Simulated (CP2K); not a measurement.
# [SnF3]− (SMILES [F][Sn-]([F])[F]), step by step

Wanted: a geometry optimisation (GFN2-xTB), then the harmonic vibrations of [SnF3]−. 

The results are computed with CP2K 2026.2.

4 further runs of the same task are left out: 4 set aside as unsound or not needed.

## 1. The structure to begin with

[SnF3]−: 4 atoms, total charge -1, spin state singlet. As SMILES, `[F][Sn-]([F])[F]`. All atoms were displaced at random from a relaxed shape. The run starts from this shape.

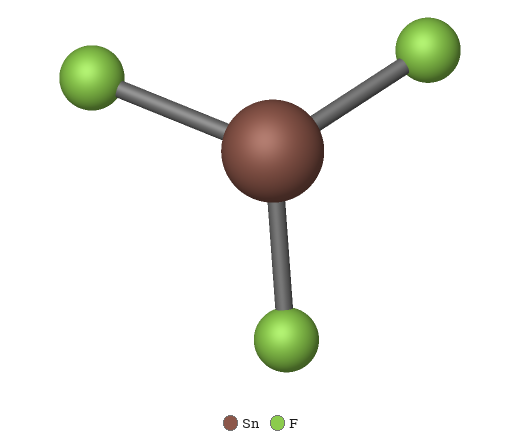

The structure, seen from a chosen angle (tin brown, fluorine green).

## 2. A structure relaxation at GFN2-xTB (run 1)

File run.inp:

```
&GLOBAL
  PROJECT run
  RUN_TYPE GEO_OPT
  PRINT_LEVEL LOW
&END GLOBAL
&FORCE_EVAL
  METHOD QS
  &DFT
    CHARGE -1
    MULTIPLICITY 1
    # Quickstep
    &QS
      METHOD XTB
      EPS_DEFAULT 1.0E-10
      &XTB
        GFN_TYPE TBLITE
        &TBLITE
          METHOD GFN2
        &END TBLITE
        CHECK_ATOMIC_CHARGES F
      &END XTB
    &END QS
    &POISSON
      PERIODIC NONE
      POISSON_SOLVER ANALYTIC
    &END POISSON
    &SCF
      SCF_GUESS ATOMIC
      EPS_SCF 1.0E-07
      MAX_SCF 150
      ADDED_MOS 4
      &DIAGONALIZATION
        ALGORITHM STANDARD
      &END DIAGONALIZATION
      &MIXING
        METHOD DIRECT_P_MIXING
        ALPHA 0.4
      &END MIXING
      &SMEAR ON
        METHOD FERMI_DIRAC
        ELECTRONIC_TEMPERATURE [K] 300
      &END SMEAR
    &END SCF
    &PRINT
      &MOMENTS
        PERIODIC F
        REFERENCE COM
        MAX_MOMENT 1
      &END MOMENTS
      &MULLIKEN OFF
      &END MULLIKEN
      &HIRSHFELD OFF
      &END HIRSHFELD
    &END PRINT
  &END DFT
  &SUBSYS
    # vacuum box
    &CELL
      ABC [angstrom] 11.3 11.7 8.6
      PERIODIC NONE
    &END CELL
    &COORD
      Sn     0.013132    -0.062146     0.486661
      F      2.182683    -0.095527    -0.098914
      F     -1.089022     1.856211    -0.155781
      F     -1.045801    -1.840600    -0.140757
    &END COORD
    &TOPOLOGY
      &CENTER_COORDINATES
      &END CENTER_COORDINATES
    &END TOPOLOGY
  &END SUBSYS
&END FORCE_EVAL
&MOTION
  &GEO_OPT
    OPTIMIZER LBFGS
    MAX_ITER 100
    MAX_FORCE 1.0E-04
    RMS_FORCE 6.7E-05
  &END GEO_OPT
  &PRINT
    &TRAJECTORY
      &EACH
        GEO_OPT 1
      &END EACH
    &END TRAJECTORY
    &FORCES ON
      &EACH
        GEO_OPT 1
      &END EACH
    &END FORCES
    &RESTART OFF
    &END RESTART
    &RESTART_HISTORY OFF
    &END RESTART_HISTORY
  &END PRINT
&END MOTION
```

Run with:

```
$ OMP_NUM_THREADS=1 cp2k.psmp run.inp > run.out
```

Log:

```text
CP2K| version string:                                       CP2K version 2026.2
[...]
 GLOBAL| Method name                                                        CP2K
[...]
 GLOBAL| Run type                                                        GEO_OPT
[...]
                             - Atoms:                                          4
[...]
                             - Spherical basis functions:                     21
[...]
 Number of electrons:                                                         26
[...]
  *** SCF run converged in    32 steps ***
[...]
 ENERGY| Total FORCE_EVAL ( QS ) energy [hartree]            -16.740443431639893
[...]
 OPT| Step number                                                              1
[...]
 OPT| Total energy [hartree]                                      -16.7414782221
[...]
 OPT| Step number                                                              7
[...]
 OPT| Total energy [hartree]                                      -16.7415611381
[...]
 OPT| Step number                                                              8
[...]
 OPT| Total energy [hartree]                                      -16.7415611618
[...]
 ***                    GEOMETRY OPTIMIZATION COMPLETED                      ***
[...]
  *** SCF run converged in     1 steps ***
[...]
  Fermi energy:                                                -0.05323156252140
[...]
 TB_DIPOLE| Moment [Debye]         -0.05889022       0.00548117       3.99334079
 TB_DIPOLE| Derivative [a.u.]       0.00000000       0.00000000       0.00000000
 ENERGY| Total FORCE_EVAL ( QS ) energy [hartree]            -16.741561161773269
[...]
```

It took 0.48 s on 1 thread of Arm Neoverse V1, shared host.

The path in brief:

| step | energy from the first frame kept (eV) | largest force (eV/Å) |
| --- | --- | --- |
| 1 | 0.0000 | 0.0937 |
| 2 | -0.0006 | 0.0317 |
| 3 | -0.0009 | 0.0374 |
| 4 | -0.0015 | 0.0518 |
| 5 | -0.0021 | 0.0395 |
| 6 | -0.0022 | 0.0240 |
| 7 | -0.0023 | 0.0021 |
| 8 | -0.0023 | 0.0005 |
| 9 | -0.0023 | 0.0005 |

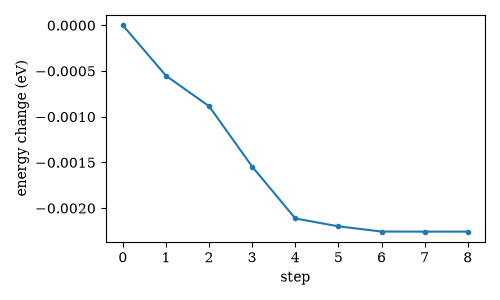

Energy along the run.

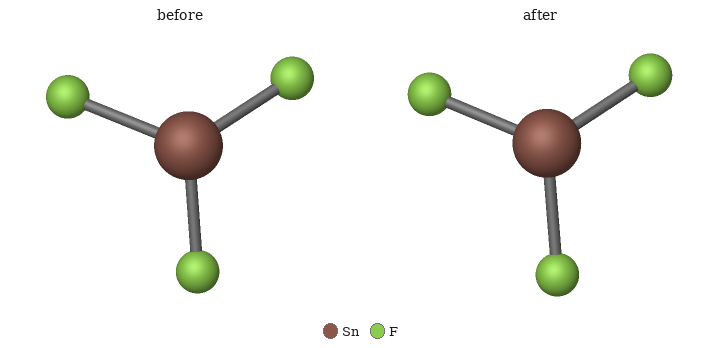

Before and after, at one scale.

After the run. Bond lengths: Sn1–F2 2.256 Å, Sn1–F3 2.256 Å, Sn1–F4 2.256 Å. Angles: F2–Sn1–F3 112.5°, F2–Sn1–F4 112.6°, F3–Sn1–F4 112.5°.

## 3. The harmonic vibrations at GFN2-xTB (run 2)

File run.py:

```python
import numpy as np
from ase import Atoms
from ase.calculators.cp2k import CP2K
from ase.vibrations import Vibrations
from ase.thermochemistry import IdealGasThermo

atoms = Atoms(['Sn', 'F', 'F', 'F'],
              positions=[(5.111482, 5.807297, 4.629004),
                         (7.287253, 5.784342, 4.032011),
                         (4.056884, 7.693947, 3.981781),
                         (4.018051, 3.941130, 3.986652)])
atoms.set_cell([11.3, 11.8, 8.6])
atoms.center()
cp2k_input = """
&FORCE_EVAL
   METHOD Quickstep
   &DFT
      CHARGE -1
      # Quickstep
      &QS
         METHOD XTB
         EPS_DEFAULT 1.0E-10
         &XTB
            GFN_TYPE TBLITE
            &TBLITE
               METHOD GFN2
            &END TBLITE
            CHECK_ATOMIC_CHARGES F
         &END XTB
      &END QS
      &POISSON
         PERIODIC NONE
         POISSON_SOLVER ANALYTIC
      &END POISSON
      &SCF
         SCF_GUESS ATOMIC
         EPS_SCF 1.0E-08
         MAX_SCF 150
         ADDED_MOS 4
         &DIAGONALIZATION
            ALGORITHM STANDARD
         &END DIAGONALIZATION
         &MIXING
            METHOD DIRECT_P_MIXING
            ALPHA 0.4
         &END MIXING
         &SMEAR ON
            METHOD FERMI_DIRAC
            ELECTRONIC_TEMPERATURE [K] 300
         &END SMEAR
      &END SCF
      # extra output
      &PRINT
         &MOMENTS
            PERIODIC F
            REFERENCE COM
            MAX_MOMENT 1
         &END MOMENTS
         &MULLIKEN OFF
         &END MULLIKEN
         &HIRSHFELD OFF
         &END HIRSHFELD
      &END PRINT
   &END DFT
   &SUBSYS
   &END SUBSYS
&END FORCE_EVAL
"""
calc = CP2K(command="cp2k.psmp -s", label="run", inp=cp2k_input, basis_set=None, basis_set_file=None, potential_file=None, pseudo_potential=None, xc=None, cutoff=None, max_scf=None, charge=None, uks=False,
            force_eval_method=None, print_level="LOW", poisson_solver=None, stress_tensor=False)
atoms.calc = calc
energy = atoms.get_potential_energy()
print(f"energy {energy:.6f} eV")
vib = Vibrations(atoms, delta=0.005)
vib.run()
vib.summary()
modes = vib.get_energies()[-6:]
thermo = IdealGasThermo(vib_energies=modes, potentialenergy=energy, atoms=atoms, geometry="nonlinear", symmetrynumber=3, spin=0, ignore_imag_modes=True)
thermo.get_gibbs_energy(temperature=298.15, pressure=101325.0)
```

Run with:

```
$ OMP_NUM_THREADS=1 python run.py
```

Log:

```text
energy -455.561047 eV
---------------------
  #    meV     cm^-1
---------------------
  0    0.2i      1.7i
  1    0.2i      1.4i
  2    0.1i      0.9i
  3    0.0i      0.0i
  4    0.0       0.0
  5    0.0       0.0
  6    8.1      65.5
  7   12.5     100.6
  8   12.5     100.6
  9   37.0     298.3
 10   37.0     298.4
 11   42.3     340.8
---------------------
Zero-point energy: 0.075 eV
Enthalpy components at T = 298.15 K:
===============================
Enthalpy components at T = 298.15 K:
===============================
E_pot               -455.561 eV
E_ZPE                  0.075 eV
Cv_trans (0->T)        0.039 eV
Cv_rot (0->T)          0.039 eV
Cv_vib (0->T)          0.095 eV
-------------------------------
U                   -455.314 eV
===============================
(C_v -> C_p)           0.026 eV
-------------------------------
H                   -455.289 eV
===============================

Entropy components at T = 298.15 K and P = 101325.0 Pa:
=================================================
{"":15s}{"S":13s}     {"T*S:13s}
S_trans (1 bar)    0.0017963 eV/K        0.536 eV
S_rot              0.0010803 eV/K        0.322 eV
S_elec             0.0000000 eV/K        0.000 eV
S_vib              0.0006604 eV/K        0.197 eV
S (1 bar -> P)    -0.0000011 eV/K       -0.000 eV
-------------------------------------------------
S                  0.0035358 eV/K        1.054 eV
=================================================

Free energy components at T = 298.15 K and P = 101325.0 Pa:
=======================
    H       -455.289 eV
 -T*S         -1.054 eV
-----------------------
    G       -456.343 eV
=======================
```

run.out (excerpt; [...] marks lines left out):

```text
CP2K| version string:                                       CP2K version 2026.2
[...]
 GLOBAL| Method name                                                        CP2K
[...]
 GLOBAL| Run type                                                   ENERGY_FORCE
[...]
 *** WARNING in qs_kind_types.F:2330 :: Information provided in the input ***
 *** file regarding BASIS for KIND <Sn> will be ignored!                  ***
 *** WARNING in qs_kind_types.F:2330 :: Information provided in the input ***
 *** file regarding BASIS for KIND <F> will be ignored!                   ***
[...]
  Fermi energy:                                                -0.05287039176901
[...]
 TB_DIPOLE| Moment [Debye]         -0.03448473       0.00532036       3.99205932
 TB_DIPOLE| Derivative [a.u.]       0.00000000       0.00000000       0.00000000
 ENERGY| Total FORCE_EVAL ( QS ) energy [hartree]            -16.741558711367979
[...]
 Number of electrons:                                                         26
[...]
  *** SCF run converged in    11 steps ***
[...]
```

It took 2.2 s on 1 thread of Arm Neoverse V1, shared host.

## 4. Results

```
                                                                  quantity             value
                                  run 1, GFN2-xTB: total energy at the end      -16.74156 Eh
                               run 2, GFN2-xTB: lowest harmonic wavenumber           66 cm⁻¹
                              run 2, GFN2-xTB: highest harmonic wavenumber          341 cm⁻¹
                                        run 2, GFN2-xTB: zero-point energy        7.2 kJ/mol
run 2, GFN2-xTB: ideal-gas entropy at 298.15 K (symmetry number 3 as used)  81.5 cal/(mol K)
```

What this shows: The optimisation (run 1, GFN2-xTB) took 8 steps and changed the energy by -0.030 eV. All 6 modes (run 2, GFN2-xTB) are real, so the shape is a minimum at this level.
